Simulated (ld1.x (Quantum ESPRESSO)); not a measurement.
# A TM potential for Ba, from input to tests

Task: generate the file, and judge it by its errors in other configurations, its logarithmic derivatives, its ghosts and its cutoff.

Program: ld1.x (Quantum ESPRESSO) 7.5. Reference atom: LDA (PZ), scalar-relativistic, spherical and spin-unpolarised. All values are calculated.

## 1. Settings

Typed settings, in words:

```
element                        : barium (Ba, Z = 56)
type                           : norm-conserving Troullier–Martins (Kleinman–Bylander form)
frozen core                    : [Kr] 4d10
valence charge                 : 10
reference configuration        : 5s2 5p6 5d0 6s2 6p0
partial waves                  : 5s (bound): rc 2.65 bohr; 5p (bound): rc 1.85 bohr; 5d (bound, empty): rc 2.55 bohr
occupied shells without a wave : 6s
local potential                : all-electron potential smoothed inside 2.30 bohr (lloc = -1)
core correction                : not asked for
```

## 2. The generation run

The input, Ba.in:

```
 &input
   title='Ba', zed=56., rel=1, dft='PZ', iswitch=3,
   config='[Xe] 5d0 6s2 6p0',
   nld=3, rlderiv=2.90, eminld=-4.0, emaxld=5.0, deld=0.02
 /
 &inputp
   pseudotype=2, tm=.true., lloc=-1, rcloc=2.30,
   nlcc=.false.,
   file_pseudopw='Ba.UPF', file_wfcaegen='ae.wfc', file_wfcncgen='nc.wfc', file_beta='beta', file_chi='chi'
 /
3
5S  1  0   2.00   0.00  2.65  2.65  0.0
5P  2  1   6.00   0.00  1.85  1.85  0.0
5D  3  2   0.00   0.00  2.55  2.55  0.0
 &test
   configts(1)='5s2 5p6 5d0 6s2 6p0'
 /
```

Launch:

```
$ ld1.x < Ba.in > Ba.out
```

Output in Ba.out (without the banner and most projector matrices):

```text
     Program LD1 v.7.5
     --------------------------- All-electron run ----------------------------

     Ba
     scalar relativistic calculation

     atomic number is 56.00
     dft =PZ   lsd =0 sic =0 latt =0  beta=0.20 tr2=1.0E-14
     Exchange-correlation= PZ
                           (   1   1   0   0   0   0   0)
     mesh =1251 r(mesh) =  99.44933 a.u. xmin = -7.00 dx = 0.01250
     1 Ry =  13.60569312 eV, c = 137.03599908

     n l     nl                  e(Ry)          e(Ha)          e(eV)
     1 0     1S 1( 2.00)     -2735.6840     -1367.8420    -37220.8768
     2 0     2S 1( 2.00)      -432.4803      -216.2402     -5884.1949
     2 1     2P 1( 6.00)      -388.0121      -194.0061     -5279.1737
     3 0     3S 1( 2.00)       -91.2550       -45.6275     -1241.5876
     3 1     3P 1( 6.00)       -76.9976       -38.4988     -1047.6062
     4 0     4S 1( 2.00)       -17.8789        -8.9395      -243.2552
     4 1     4P 1( 6.00)       -13.2750        -6.6375      -180.6158
     3 2     3D 1(10.00)       -56.2339       -28.1169      -765.1007
     5 0     5S 1( 2.00)        -2.4842        -1.2421       -33.7995
     5 1     5P 1( 6.00)        -1.3820        -0.6910       -18.8030
     4 2     4D 1(10.00)        -6.5891        -3.2946       -89.6498
     5 2     5D 1( 0.00)        -0.1571        -0.0786        -2.1377
     6 0     6S 1( 2.00)        -0.2463        -0.1232        -3.3512
     6 1     6P 1( 0.00)        -0.0941        -0.0471        -1.2809

     final scf error:  4.9E-15 reached in  27 iterations

     Etot =  -16258.623962 Ry,   -8129.311981 Ha, -221209.848225 eV

     Ekin =   17160.040436 Ry,    8580.020218 Ha,  233474.244149 eV
     Encl =  -39353.512699 Ry,  -19676.756350 Ha, -535431.817097 eV
     Eh   =    6317.199105 Ry,    3158.599552 Ha,   85949.872414 eV
     Exc  =    -382.350803 Ry,    -191.175402 Ha,   -5202.147691 eV

     normalization and overlap integrals

     s(1S/1S) =  1.000000  <r> =   0.0256  <r2> =    0.0009  r(max) =   0.0164
     s(2S/2S) =  1.000000  <r> =   0.1098  <r2> =    0.0142  r(max) =   0.0930
     s(2P/2P) =  1.000000  <r> =   0.0962  <r2> =    0.0113  r(max) =   0.0742
     s(3S/3S) =  1.000000  <r> =   0.2924  <r2> =    0.0977  r(max) =   0.2657
     s(3P/3P) =  1.000000  <r> =   0.2903  <r2> =    0.0977  r(max) =   0.2624
     s(4S/4S) =  1.000000  <r> =   0.6742  <r2> =    0.5132  r(max) =   0.6217
     s(4P/4P) =  1.000000  <r> =   0.7160  <r2> =    0.5833  r(max) =   0.6535
     s(3D/3D) =  1.000000  <r> =   0.2667  <r2> =    0.0840  r(max) =   0.2148
     s(5S/5S) =  1.000000  <r> =   1.6354  <r2> =    3.0102  r(max) =   1.4728
     s(5P/5P) =  1.000000  <r> =   1.9218  <r2> =    4.1998  r(max) =   1.6689
     s(4D/4D) =  1.000000  <r> =   0.8010  <r2> =    0.7458  r(max) =   0.6957
     s(5D/5D) =  1.000000  <r> =   3.5265  <r2> =   15.1818  r(max) =   2.5210
     s(6S/6S) =  1.000000  <r> =   4.7186  <r2> =   25.1933  r(max) =   4.0538
     s(6P/6P) =  1.000000  <r> =   6.3560  <r2> =   46.0110  r(max) =   5.4040

     ------------------------ End of All-electron run ------------------------

     --------------------- Generating NC pseudopotential ---------------------

      Generating local potential from pseudized AE potential:
      Matching radius rcloc =   2.3000

      Local pseudo, rcloc= 2.281 Estimated cut-off energy=     4.77 Ry

      Wfc   5S  rcut= 2.650  Using Troullier-Martins method

      Wfc   5P  rcut= 1.868  Using Troullier-Martins method

      Wfc   5D  rcut= 2.521  Using Troullier-Martins method

     ------------------- End of pseudopotential generation -------------------

     [... the all-electron block is printed once more ...]


     Computing logarithmic derivative in   2.91077

       Warning: n=1, l=0 expected 0 nodes, found 1
       Setting wfc to zero for this iteration
       (This warning will only be printed once per wavefunction)

     Computing logarithmic derivative in   2.91077
     Computing the partial wave expansion
     R is outside the sphere for l=    0 j= 0.00
     R is outside the sphere for l=    1 j= 0.00
     R is outside the sphere for l=    2 j= 0.00

     ---------------------- Testing the pseudopotential ----------------------

     Ba
     scalar relativistic calculation

     atomic number is 56.00   valence charge is 10.00
     dft =PZ   lsd =0 sic =0 latt =0  beta=0.20 tr2=1.0E-14
     mesh =1251 r(mesh) =  99.44933 xmin = -7.00 dx = 0.01250

     n l     nl             e AE (Ry)        e PS (Ry)    De AE-PS (Ry)
     1 0     5S   1( 2.00)       -2.48421       -2.48421       -0.00000
     2 1     5P   1( 6.00)       -1.38199       -1.38200        0.00001
     3 2     5D   1( 0.00)       -0.15712       -0.15711       -0.00000
     2 0     6S   1( 2.00)       -0.24631       -0.27064        0.02433  !
     3 1     6P   1( 0.00)       -0.09414       -0.09448        0.00033

     eps = 6.1E-15  iter = 15

     Etot =  -16258.623962 Ry,   -8129.311981 Ha, -221209.848225 eV
     Etotps =   -52.036483 Ry,     -26.018242 Ha,    -707.992422 eV

     Ekin =      11.945896 Ry,       5.972948 Ha,     162.532190 eV
     Encl =    -103.534032 Ry,     -51.767016 Ha,   -1408.652270 eV
     Ehrt =      40.373362 Ry,      20.186681 Ha,     549.307574 eV
     Ecxc =      -6.984424 Ry,      -3.492212 Ha,     -95.027931 eV
     Epseu=       6.162715 Ry,       3.081358 Ha,      83.848015 eV

     ---------------------- End of pseudopotential test ----------------------
```

Wall time 1.7 s (1 thread, shared host). (Generation and the later configuration tests together.)

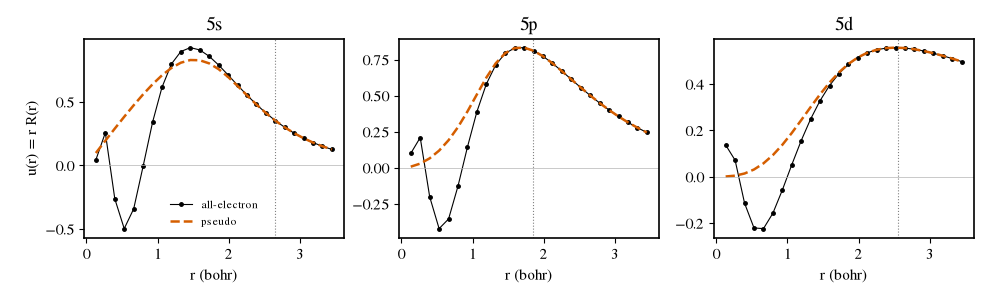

All-electron and pseudo partial waves (5s, 5p, 5d), with the matching radii dotted. The curves join 26 sampled radii, too few to resolve the innermost nodes.

[end of part 1 of 2]
